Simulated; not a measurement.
```xyz
9

O     0.6816   -0.3534    1.0927
Si   -0.2518   -0.0082   -0.2535
Sn   -0.5099    2.5376   -0.5804
H     1.5740    0.0119    1.1004
H    -1.5755   -0.6395    0.0021
H     0.3239   -0.6034   -1.5041
H    -1.3789    3.2564    0.7113
H     1.0370    3.2860   -0.6260
H    -1.3139    2.9314   -2.0437
```

Geometry: r2SCAN-D4/def2-SVP; core potentials replace the inner electrons of Sn.

Theory: isolated molecule in a Gaussian basis; Kohn-Sham density functional theory, functional PBE0.

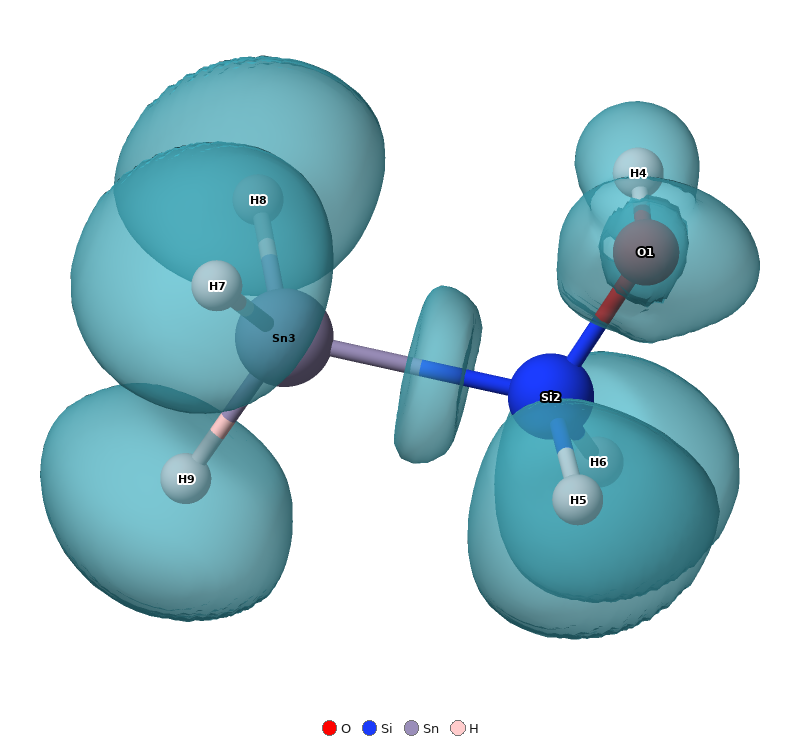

H₆OSiSn (SMILES O[SiH2][SnH3]). Isosurface of the electron localisation function at 0.75 (cyan), seen across its widest extent. Core shells and regions of very low density are left out.

> Identify the bonds, lone pairs and shells in this picture.

The ELF exceeds this value in one region between bonded Si–Sn atoms (shared pairs), five regions around hydrogen nuclei and one joined region spread over several atoms (H, O), in which their bonds and any lone pairs are merged.

Values along some short contacts:
Si–O (1.67 Å): the ELF peaks at about 0.85 between the atoms; a polar covalent bond. Si–Sn (2.58 Å): the ELF peaks at about 0.95 between the atoms: localised, covalent bonding.

Cost: the run behind this (9 atoms in its input) took 6.3 s of wall time on 2 threads of Arm Neoverse V1. The command was `dft run input.yaml --threads 2 --pin off --max-ram 4350MiB --events-out events.jsonl --progress --plain --runs-dir runs`. The host was shared, and the program was a development build.
